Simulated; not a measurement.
System: LiCl, space group I-4m2 (No. 119), 2 atoms in the cell, zincblende type, uniaxial (x) strain +3.0%.

```xyz
2
Lattice="0.0000 2.7330 2.7330 2.8150 0.0000 2.7330 2.8150 2.7330 0.0000" Properties=species:S:1:pos:R:3 pbc="T T T"
Li    0.0000    0.0000    0.0000
Cl    1.4075    1.3665    1.3665
```

DFT, HSE06, plane waves, PAW, no spin polarisation, 6×6×6 k mesh, 420 eV cutoff.

What will the density of states look like?

There is a gap; over the k points computed it is 7.25 eV (direct among those points). The upper group of valence states starts about 2.1 eV under the valence-band top (which lies at −3.6 eV on this axis), with a gap beneath it; it holds about 6 electrons a cell. Within the window shown, the tallest peak of the filled states lies 0.5 eV under the valence-band top, at about 4.7 states per eV and cell.

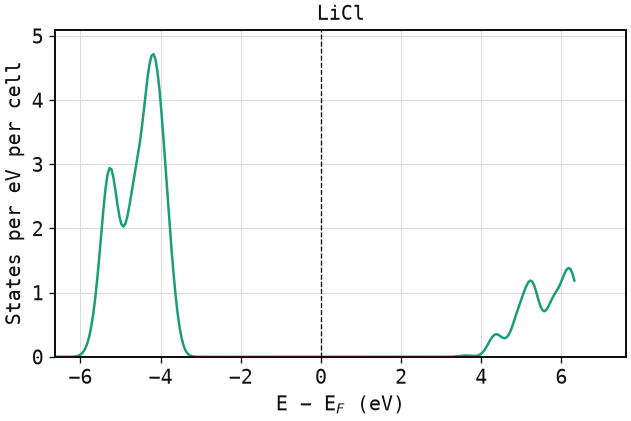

Density of states. Energies are counted from the Fermi level, put mid-gap where there is a gap. The curve is built from the levels of the k mesh with Gaussians 0.4 eV wide, which also blur the band edges.

Cost: the HSE06 single point behind this (2 atoms in its input) took 24 s on 4 threads of Arm Neoverse V1. The command was `dft run input.yaml --threads 4 --pin off --max-ram 4608MiB --backend cpu --events-out ev --progress --plain --runs-dir out`. The host was shared with other jobs. The program was a development build.
